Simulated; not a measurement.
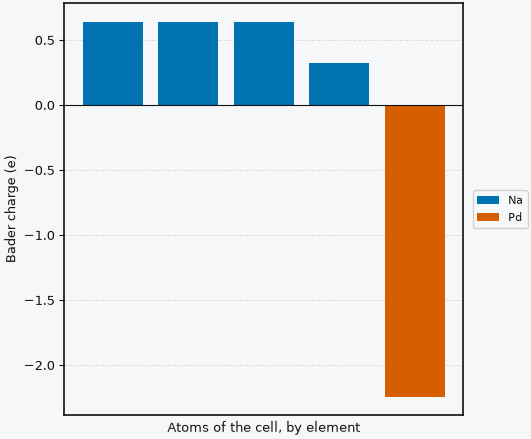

Bader charges of the atoms (positive: electrons lost).

The material is Na₄Pd, space group Pm-3m, 5 atoms in the cell.

Method: DFT PBE, scalar-relativistic, plane waves, PAW, no spin polarisation, 8×8×8 k mesh, 420 eV cutoff, Gaussian smearing of 0.1 eV.

> What are the charges by element?

The Bader charges are Na from +0.32 to +0.64 e and Pd −2.24 e. Electrons move from Na to Pd, 2.2 e a cell.

> Are all Na atoms alike?

The charges of the Na atoms differ by up to 0.32 e, so they sit on unlike sites.

The structure is an invented one, so it need not be a known or stable phase.

Timing: the PBE single point behind this (5 atoms in its input) took 1.8 min (wall time) on one thread of Arm Neoverse N1, with a peak memory of 0.58 GiB. The host was shared with other jobs. The program was a development build.
